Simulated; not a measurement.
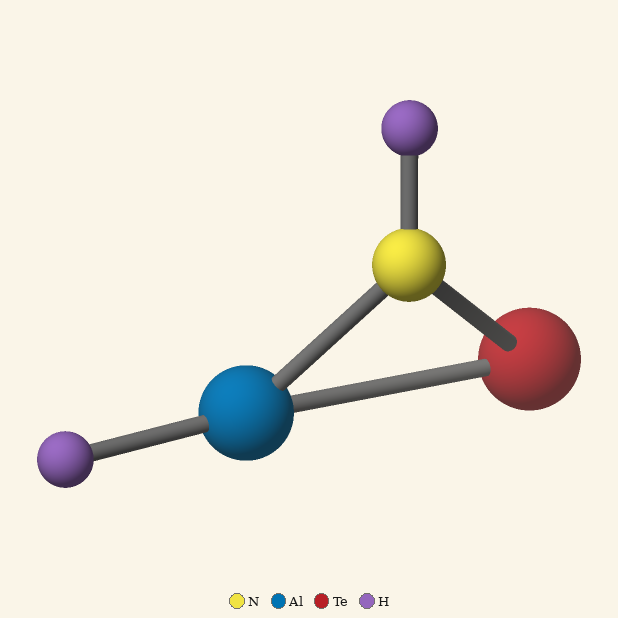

Geometry: moved along internal coordinates away from the minimum. Properties computed with RHF-CCSD(T), frozen core with filled d shells/def2-TZVPP, core potentials on Te.

Computed properties:

The species is AlH₂NTe (`[NH]1[AlH][Te]1`).
- T1 diagnostic: 0.018

The run behind this (5 atoms in its input) took 13 s of wall time on 2 threads (processor not recorded). The program was a development build.
